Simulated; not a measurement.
Geometry relaxation, with input and output: WC (part 1 of 2)

WC (Fm-3m, 2 atoms in the cell), computed with DFT, PBE, PAW with the program's default frozen-core files, scalar-relativistic, no spin polarisation.

The structure was built on a prototype by a generator; it need not be a known phase. It belongs to a series of runs on one base structure; here: cell relaxed at zero pressure. Figures and captions count atoms from 1; the log counts them from 0 in places.

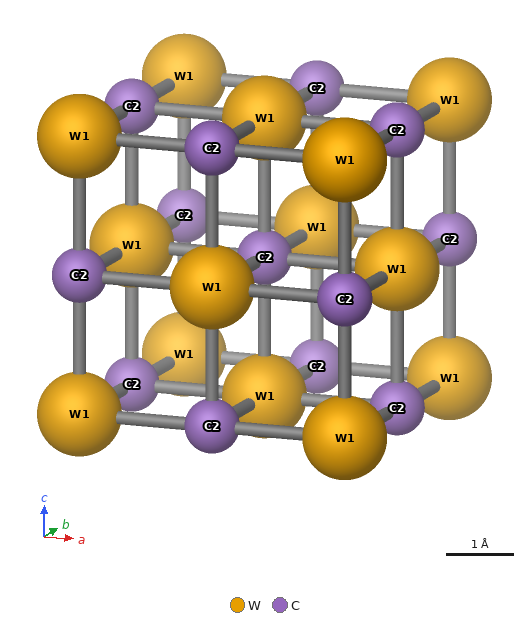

*The starting structure (ball-and-stick view of the cell 4 times as large as that of the calculation, set on its symmetry axes, seen slightly off an axis; atoms are numbered from 1 in the order of the input).*

Near neighbours in the crystal (not all of them lie inside the picture): W has 6 C at 2.15 Å; C has 6 W at 2.15 Å.

Input file
```yaml
crystal:
  lattice:
    - [0.0, 2.15443469, 2.15443469]
    - [2.15443469, 0.0, 2.15443469]
    - [2.15443469, 2.15443469, 0.0]
  atoms:
    - { symbol: W, position: [0.0, 0.0, 0.0] }
    - { symbol: C, position: [0.5, 0.5, 0.5] }
kpoints:
  mp_grid: { grid: [16, 16, 16] }
scf:
  occupations: { method: fermi_dirac, width: 0.1 }
hamiltonian:
  xc: pbe
  pseudopotentials: { kind: paw }
output:
  forces: true
  stress: true
  write_density: true
  write_potential: true
  elf: true
  volumetric_format: npy
relax:
  f_tol: 0.005
  max_steps: 40
  cell: {}
```

Machine: 1 thread of Intel Xeon (Granite Rapids), 64 GiB of memory available, shared host.

Launch command:
```bash
dft run input.yaml --threads 1 --pin off --max-ram 3584MiB --backend cpu --events-out ev --progress --plain --runs-dir out
```

What the program printed
```
Engine: dft, x86_64-unknown-linux-gnu
Pseudopotentials: kind: paw
Pseudopotential: W, paw, valence charge 14, recommended cutoff 420 eV (normal), W.paw
Pseudopotential: C, paw, valence charge 4, recommended cutoff 420 eV (normal), C.paw
Functional definition: PBE
  parameter kappa = 0.804
  parameter beta = 0.06672455060314922
  exchange = pbe_x(kappa = kappa, mu = beta*pi^2/3)
  correlation = pbe_c(beta = beta)
Crystal: 2 atoms, lattice volume = 20.000 Å³
Basis set: ecut = 420 eV, 387 PW (Γ), exchange–correlation on 48×48×48 points (8 copies of the dense FFT grid, shifted against one another)
Bands: 13, of which v1, the nominal top of the filled ones, is band 9 counted from 1 (8 counted from 0)
Symmetry: 48 space group operations
Space group: Fm-3m (ITA 225), of the structure as read, at distance tolerance 2.7e-5 Å
k-points: 145 of 4096
Non-local potential: W, projectors of the file, l = 0: 3, l = 1: 2, l = 2: 2, l = 3: 1
Non-local potential: C, projectors of the file, l = 0: 2, l = 1: 2, l = 2: 1
PAW form: soft (Blöchl's): semilocal exchange-correlation on the pseudo side does not see the compensation charge
PAW one-centre angular grid: W, 590 points (default); XC on 64 Gauss nodes
PAW one-centre angular grid: C, 110 points (default); XC on 64 Gauss nodes
Initial density: superposition of atomic densities (neutral atoms: chi_scale 0, normalization atom), corrected by the library's trained network
Initial wavefunctions: pseudopotential atomic-orbital guess
Functional: x = pbe(κ = 0.804, μ = 0.2195149727645171), c = pbe(β = 0.06672455060314922)
SCF iter   1: F=—  HF=-10635.118590 eV  |F-HF|=—  |Δ(HF+E_count)|=         —  Δρ=4.75e-3  dr2=3.85e-3  ethr=1.77e-3  ⟨swp⟩=5.0  Hψ=21135  notcnv=0  defer=141
automatic band count: the SCF goes on with 17 bands, as 13 were too few: the levels above may hold too much charge
preconditioner: auto → none  [metal: Δε(μ)=0.094 eV  Ē_g=15.238 eV  σ=0.100 eV  W_gap=0.22  n_scr=8 (ndim 8)  ℏωp=26.3 eV  f_vac=0.000  D(μ)=0.92/eV (n_scr^D=8)  sad-step TF]
SCF iter   2: F=—  HF=-10635.118725 eV  |F-HF|=—  |Δ(HF+E_count)|=   1.35e-4  Δρ=3.32e-3  dr2=2.16e-3  ethr=2.14e-5  ⟨swp⟩=1.2  Hψ=3676  notcnv=0  defer=151
SCF iter   3: F=—  HF=-10635.118557 eV  |F-HF|=—  |Δ(HF+E_count)|=   1.68e-4  Δρ=4.31e-4  dr2=1.81e-5  ethr=1.20e-5  ⟨swp⟩=1.6  Hψ=2609  notcnv=0  defer=151
SCF iter   4: F=—  HF=-10635.118562 eV  |F-HF|=—  |Δ(HF+E_count)|=   5.60e-6  Δρ=9.12e-5  dr2=8.79e-7  ethr=1.00e-7  ⟨swp⟩=2.1  Hψ=3406  notcnv=0  defer=151
iter 5 did not close the SCF: its close was put off for the readings that it lacked (scf_convergence_deferred on its scf_iter line)
SCF iter   5: F=-10635.118562 eV  HF=-10635.118562 eV  |F-HF|=3.61e-8  |Δ(HF+E_count)|=   3.96e-8  Δρ=2.09e-5  dr2=6.02e-8  ethr=4.88e-9  ⟨swp⟩=2.9  Hψ=3663  notcnv=0  defer=151
SCF iter   6: F=-10635.118562 eV  HF=-10635.118562 eV  |F-HF|=2.36e-11  |Δ(HF+E_count)|=   1.31e-8  Δρ=1.23e-6  dr2=1.75e-10  ethr=3.34e-10  ⟨swp⟩=5.6  Hψ=11583  notcnv=0
SCF 1 converged in 6 iterations: F = -10635.118562 eV  dr2 = 1.75e-10
  greatest PAW one-centre occupation: 1.000 electrons in one spin orbital (limit 2), on the W atom at site 0 (counted from 0), in its partial waves of l = 0
relax step   1: F+E_penalty+E_count = -10635.11856221 eV  Δ(F+E_penalty+E_count) = +0.000e0 eV  max|allowed force component| = 3.320e-30 eV/Å  Δτ_max = 0.0000 Å  P = +20.098 GPa  Ω = 20.000 Å³  (6 SCF iters, dr2 threshold 1.00e-7 eV, accepted)
Crystal: 2 atoms, lattice volume = 21.364 Å³
Basis set: ecut = 420 eV, 411 PW (Γ), exchange–correlation on 48×48×48 points (8 copies of the dense FFT grid, shifted against one another)
Bands: 17, of which v1, the nominal top of the filled ones, is band 9 counted from 1 (8 counted from 0)
Initial density: handed on by an earlier stage of this run
Initial wavefunctions: those handed on with the density
iter 1 solved again at ethr=4.26e-4 eV; its pass at ethr=3.10e-3 eV (dr2=7.66e-2 eV) is discarded
SCF iter   1: F=—  HF=-10635.187376 eV  |F-HF|=—  |Δ(HF+E_count)|=         —  Δρ=1.68e-2  dr2=7.67e-2  ethr=4.26e-4  ⟨swp⟩=1.8  Hψ=14751  notcnv=0
preconditioner: auto → none  [metal: Δε(μ)=0.016 eV  Ē_g=14.364 eV  σ=0.100 eV  W_gap=0.04  n_scr=8 (ndim 8)  ℏωp=25.4 eV  f_vac=0.000  D(μ)=1.06/eV (n_scr^D=14)]
SCF iter   2: F=—  HF=-10635.173629 eV  |F-HF|=—  |Δ(HF+E_count)|=   1.37e-2  Δρ=8.03e-3  dr2=1.83e-2  ethr=4.26e-4  ⟨swp⟩=1.0  Hψ=2465  notcnv=0
SCF iter   3: F=—  HF=-10635.169474 eV  |F-HF|=—  |Δ(HF+E_count)|=   4.15e-3  Δρ=5.64e-4  dr2=4.03e-5  ethr=1.02e-4  ⟨swp⟩=1.0  Hψ=2472  notcnv=0
SCF iter   4: F=—  HF=-10635.169467 eV  |F-HF|=—  |Δ(HF+E_count)|=   7.21e-6  Δρ=1.16e-4  dr2=2.48e-6  ethr=2.24e-7  ⟨swp⟩=2.0  Hψ=3193  notcnv=0
iter 5 did not close the SCF: its close was put off for the readings that it lacked (scf_convergence_deferred on its scf_iter line)
SCF iter   5: F=-10635.169467 eV  HF=-10635.169467 eV  |F-HF|=1.38e-8  |Δ(HF+E_count)|=   2.79e-7  Δρ=1.46e-5  dr2=1.59e-8  ethr=1.38e-8  ⟨swp⟩=2.2  Hψ=3381  notcnv=0
SCF iter   6: F=-10635.169467 eV  HF=-10635.169467 eV  |F-HF|=1.78e-10  |Δ(HF+E_count)|=   1.94e-8  Δρ=1.26e-6  dr2=3.07e-10  ethr=8.85e-11  ⟨swp⟩=5.1  Hψ=11251  notcnv=0
SCF 2 converged in 6 iterations: F = -10635.169467 eV  dr2 = 3.07e-10
relax step   2: F+E_penalty+E_count = -10635.16946699 eV  Δ(F+E_penalty+E_count) = -5.090e-2 eV  max|allowed force component| = 1.348e-30 eV/Å  Δτ_max = 0.0000 Å  P = -5.959 GPa  Ω = 21.364 Å³  energy of the carried Pulay correction = -2.953e-3 eV  (6 SCF iters, dr2 threshold 2.00e-7 eV, accepted)
Crystal: 2 atoms, lattice volume = 21.036 Å³
iter 1 solved again at ethr=2.09e-5 eV; its pass at ethr=3.10e-3 eV (dr2=3.76e-3 eV) is discarded
SCF iter   1: F=—  HF=-10635.177692 eV  |F-HF|=—  |Δ(HF+E_count)|=         —  Δρ=3.74e-3  dr2=3.70e-3  ethr=2.09e-5  ⟨swp⟩=1.0  Hψ=12717  notcnv=0
preconditioner: auto → none  [metal: Δε(μ)=0.084 eV  Ē_g=14.599 eV  σ=0.100 eV  W_gap=0.20  n_scr=8 (ndim 8)  ℏωp=25.6 eV  f_vac=0.000  D(μ)=0.99/eV (n_scr^D=14)]
SCF iter   2: F=—  HF=-10635.177034 eV  |F-HF|=—  |Δ(HF+E_count)|=   6.58e-4  Δρ=1.78e-3  dr2=8.76e-4  ethr=2.05e-5  ⟨swp⟩=1.0  Hψ=2465  notcnv=0
SCF iter   3: F=—  HF=-10635.176835 eV  |F-HF|=—  |Δ(HF+E_count)|=   1.99e-4  Δρ=1.32e-4  dr2=1.73e-6  ethr=4.87e-6  ⟨swp⟩=1.0  Hψ=2472  notcnv=0
SCF iter   4: F=—  HF=-10635.176833 eV  |F-HF|=—  |Δ(HF+E_count)|=   1.32e-6  Δρ=3.11e-5  dr2=1.56e-7  ethr=9.63e-9  ⟨swp⟩=2.8  Hψ=3926  notcnv=0
iter 5 did not close the SCF: its close was put off for the readings that it lacked (scf_convergence_deferred on its scf_iter line)
SCF iter   5: F=-10635.176833 eV  HF=-10635.176833 eV  |F-HF|=4.84e-10  |Δ(HF+E_count)|=   2.21e-8  Δρ=2.96e-6  dr2=6.52e-10  ethr=8.68e-10  ⟨swp⟩=1.8  Hψ=2950  notcnv=0
SCF iter   6: F=-10635.176833 eV  HF=-10635.176833 eV  |F-HF|=1.46e-11  |Δ(HF+E_count)|=  5.31e-10  Δρ=3.60e-7  dr2=2.24e-11  ethr=3.62e-12  ⟨swp⟩=4.2  Hψ=10325  notcnv=0
SCF 3 converged in 6 iterations: F = -10635.176833 eV  dr2 = 2.24e-11
relax step   3: F+E_penalty+E_count = -10635.17683346 eV  Δ(F+E_penalty+E_count) = -7.366e-3 eV  max|allowed force component| = 3.944e-30 eV/Å  Δτ_max = 0.0000 Å  P = -0.483 GPa  Ω = 21.036 Å³  energy of the carried Pulay correction = -2.261e-3 eV  (6 SCF iters, dr2 threshold 2.00e-7 eV, accepted)
Crystal: 2 atoms, lattice volume = 21.008 Å³
iter 1 solved again at ethr=1.53e-7 eV; its pass at ethr=3.10e-3 eV (dr2=2.76e-5 eV) is discarded
SCF iter   1: F=—  HF=-10635.176941 eV  |F-HF|=—  |Δ(HF+E_count)|=         —  Δρ=3.22e-4  dr2=2.74e-5  ethr=1.53e-7  ⟨swp⟩=1.0  Hψ=11527  notcnv=0
preconditioner: auto → none  [metal: Δε(μ)=0.092 eV  Ē_g=14.608 eV  σ=0.100 eV  W_gap=0.22  n_scr=8 (ndim 8)  ℏωp=25.6 eV  f_vac=0.000  D(μ)=1.00/eV (n_scr^D=14)]
SCF iter   2: F=—  HF=-10635.176936 eV  |F-HF|=—  |Δ(HF+E_count)|=   5.40e-6  Δρ=1.53e-4  dr2=6.49e-6  ethr=1.52e-7  ⟨swp⟩=1.0  Hψ=2465  notcnv=0
iter 3 did not close the SCF: its close was put off for the readings that it lacked (scf_convergence_deferred on its scf_iter line)
SCF iter   3: F=-10635.176934 eV  HF=-10635.176934 eV  |F-HF|=1.76e-9  |Δ(HF+E_count)|=   1.48e-6  Δρ=1.14e-5  dr2=1.28e-8  ethr=3.61e-8  ⟨swp⟩=1.0  Hψ=2472  notcnv=0
iter 4 did not close the SCF: its close was put off for the readings that it lacked (scf_convergence_deferred on its scf_iter line)
SCF iter   4: F=-10635.176934 eV  HF=-10635.176934 eV  |F-HF|=3.58e-10  |Δ(HF+E_count)|=   1.04e-9  Δρ=2.68e-6  dr2=1.15e-9  ethr=7.09e-11  ⟨swp⟩=2.8  Hψ=3939  notcnv=0
iter 5 did not close the SCF: its close was put off for the readings that it lacked (scf_convergence_deferred on its scf_iter line)
SCF iter   5: F=-10635.176934 eV  HF=-10635.176934 eV  |F-HF|=0.00e0  |Δ(HF+E_count)|=  1.62e-10  Δρ=2.47e-7  dr2=4.36e-12  ethr=6.41e-12  ⟨swp⟩=1.8  Hψ=2923  notcnv=0
SCF iter   6: F=-10635.176934 eV  HF=-10635.176934 eV  |F-HF|=0.00e0  |Δ(HF+E_count)|=  3.64e-12  Δρ=3.01e-8  dr2=1.53e-13  ethr=1.00e-12  ⟨swp⟩=4.0  Hψ=8791  notcnv=0
SCF 4 converged in 6 iterations: F = -10635.176934 eV  dr2 = 1.53e-13
relax step   4: F+E_penalty+E_count = -10635.17693410 eV  Δ(F+E_penalty+E_count) = -1.006e-4 eV  max|allowed force component| = 1.183e-30 eV/Å  Δτ_max = 0.0000 Å  P = -0.001 GPa  Ω = 21.008 Å³  energy of the carried Pulay correction = -2.202e-3 eV  (6 SCF iters, dr2 threshold 2.00e-7 eV, accepted)
Initial wavefunctions: pseudopotential atomic-orbital guess (no wavefunctions were taken with the density)
iter 1 solved again at ethr=4.37e-8 eV; its pass at ethr=3.10e-3 eV (dr2=7.86e-6 eV) is discarded
SCF iter   1: F=—  HF=-10635.179492 eV  |F-HF|=—  |Δ(HF+E_count)|=         —  Δρ=3.34e-4  dr2=3.18e-6  ethr=4.37e-8  ⟨swp⟩=2.9  Hψ=17789  notcnv=0
preconditioner: auto → none  [metal: Δε(μ)=0.092 eV  Ē_g=14.607 eV  σ=0.100 eV  W_gap=0.22  n_scr=8 (ndim 8)  ℏωp=25.6 eV  f_vac=0.000  D(μ)=1.00/eV (n_scr^D=14)]
SCF iter   2: F=—  HF=-10635.179506 eV  |F-HF|=—  |Δ(HF+E_count)|=   1.45e-5  Δρ=1.64e-4  dr2=6.15e-7  ethr=1.77e-8  ⟨swp⟩=1.0  Hψ=2465  notcnv=0
SCF iter   3: F=—  HF=-10635.179510 eV  |F-HF|=—  |Δ(HF+E_count)|=   3.55e-6  Δρ=1.23e-5  dr2=3.78e-9  ethr=3.42e-9  ⟨swp⟩=2.2  Hψ=3120  notcnv=0
iter 4 did not close the SCF: its close was put off for the readings that it lacked (scf_convergence_deferred on its scf_iter line)
SCF iter   4: F=-10635.179510 eV  HF=-10635.179510 eV  |F-HF|=5.46e-12  |Δ(HF+E_count)|=   2.47e-8  Δρ=4.94e-7  dr2=1.50e-11  ethr=2.10e-11  ⟨swp⟩=2.2  Hψ=3298  notcnv=0
iter 5 did not close the SCF: its close was put off for the readings that it lacked (scf_convergence_deferred on its scf_iter line)
SCF iter   5: F=-10635.179510 eV  HF=-10635.179510 eV  |F-HF|=0.00e0  |Δ(HF+E_count)|=  1.82e-12  Δρ=3.90e-8  dr2=2.59e-13  ethr=1.00e-12  ⟨swp⟩=1.0  Hψ=2469  notcnv=0
iter 6 did not close the SCF: its close was put off for the readings that it lacked (scf_convergence_deferred on its scf_iter line)
SCF iter   6: F=-10635.179510 eV  HF=-10635.179510 eV  |F-HF|=3.64e-12  |Δ(HF+E_count)|=  1.82e-12  Δρ=1.20e-8  dr2=3.24e-14  ethr=1.00e-12  ⟨swp⟩=1.0  Hψ=2465  notcnv=0
iter 7 did not close the SCF: its close was put off for the readings that it lacked (scf_convergence_deferred on its scf_iter line)
SCF iter   7: F=-10635.179510 eV  HF=-10635.179510 eV  |F-HF|=5.46e-12  |Δ(HF+E_count)|=  5.46e-12  Δρ=1.15e-9  dr2=1.92e-16  ethr=1.00e-12  ⟨swp⟩=1.0  Hψ=2465  notcnv=0
SCF iter   8: F=-10635.179510 eV  HF=-10635.179510 eV  |F-HF|=5.46e-12  |Δ(HF+E_count)|=  5.46e-12  Δρ=3.21e-10  dr2=2.19e-17  ethr=1.00e-12  ⟨swp⟩=2.5  Hψ=6408  notcnv=0
SCF 5 converged in 8 iterations: F = -10635.179510 eV  dr2 = 2.19e-17
relax step   5: F+E_penalty+E_count = -10635.17950984 eV  Δ(F+E_penalty+E_count) = -2.576e-3 eV  max|allowed force component| = 2.104e-30 eV/Å  Δτ_max = 0.0000 Å  P = +0.122 GPa  Ω = 21.008 Å³  stress off target by 1.22e-1 GPa  SCF on the basis re-selected at this cell (its energy is not comparable with the rows above)  (8 SCF iters)
basis re-selected at this cell: Δ(F+E_penalty+E_count) = -2.576e-3 eV, ΔP = +0.123 GPa vs the last step (what re-selecting the basis moved, of the pressure what is left beyond the Pulay correction that the steps carried, after the strain that the cell walked since its last selection, with what the two solves' SCF thresholds leave and, on support functions, any second-order correction that the steps lacked; it is no measure of the basis error at this ecutwfc). This SCF's stress stands 1.22e-1 GPa from its target on what of the cell is left free (relax.cell.stress_tol is 5.00e-2 GPa) and its largest allowed force component is 2.10e-30 eV/Å (relax.f_tol is 5.00e-3 eV/Å): not within both, so this SCF does not close the relaxation
Crystal: 2 atoms, lattice volume = 21.015 Å³
iter 1 solved again at ethr=9.70e-9 eV; its pass at ethr=3.10e-3 eV (dr2=1.75e-6 eV) is discarded
SCF iter   1: F=—  HF=-10635.179499 eV  |F-HF|=—  |Δ(HF+E_count)|=         —  Δρ=8.11e-5  dr2=1.73e-6  ethr=9.70e-9  ⟨swp⟩=1.0  Hψ=11531  notcnv=0
preconditioner: auto → none  [metal: Δε(μ)=0.093 eV  Ē_g=14.602 eV  σ=0.100 eV  W_gap=0.22  n_scr=8 (ndim 8)  ℏωp=25.6 eV  f_vac=0.000  D(μ)=1.00/eV (n_scr^D=14)]
SCF iter   2: F=—  HF=-10635.179498 eV  |F-HF|=—  |Δ(HF+E_count)|=   8.27e-7  Δρ=3.84e-5  dr2=4.09e-7  ethr=9.62e-9  ⟨swp⟩=1.0  Hψ=2465  notcnv=0
iter 3 did not close the SCF: its close was put off for the readings that it lacked (scf_convergence_deferred on its scf_iter line)
SCF iter   3: F=-10635.179498 eV  HF=-10635.179498 eV  |F-HF|=1.22e-10  |Δ(HF+E_count)|=   9.31e-8  Δρ=2.87e-6  dr2=8.19e-10  ethr=2.27e-9  ⟨swp⟩=1.0  Hψ=2472  notcnv=0
iter 4 did not close the SCF: its close was put off for the readings that it lacked (scf_convergence_deferred on its scf_iter line)
SCF iter   4: F=-10635.179498 eV  HF=-10635.179498 eV  |F-HF|=2.18e-11  |Δ(HF+E_count)|=  7.46e-11  Δρ=6.74e-7  dr2=7.24e-11  ethr=4.55e-12  ⟨swp⟩=2.8  Hψ=3937  notcnv=0
iter 5 did not close the SCF: its close was put off for the readings that it lacked (scf_convergence_deferred on its scf_iter line)
SCF iter   5: F=-10635.179498 eV  HF=-10635.179498 eV  |F-HF|=1.82e-12  |Δ(HF+E_count)|=  1.09e-11  Δρ=6.24e-8  dr2=2.77e-13  ethr=1.00e-12  ⟨swp⟩=1.0  Hψ=2465  notcnv=0
SCF iter   6: F=-10635.179498 eV  HF=-10635.179498 eV  |F-HF|=3.64e-12  |Δ(HF+E_count)|=    0.00e0  Δρ=8.63e-9  dr2=1.23e-14  ethr=1.00e-12  ⟨swp⟩=3.4  Hψ=7882  notcnv=0
SCF 6 converged in 6 iterations: F = -10635.179498 eV  dr2 = 1.23e-14
```

The run behind this (2 atoms in its input) took 9.9 s on one thread of Intel Xeon 6975P-C (Granite Rapids). The machine was shared with other jobs. The program was a development build.
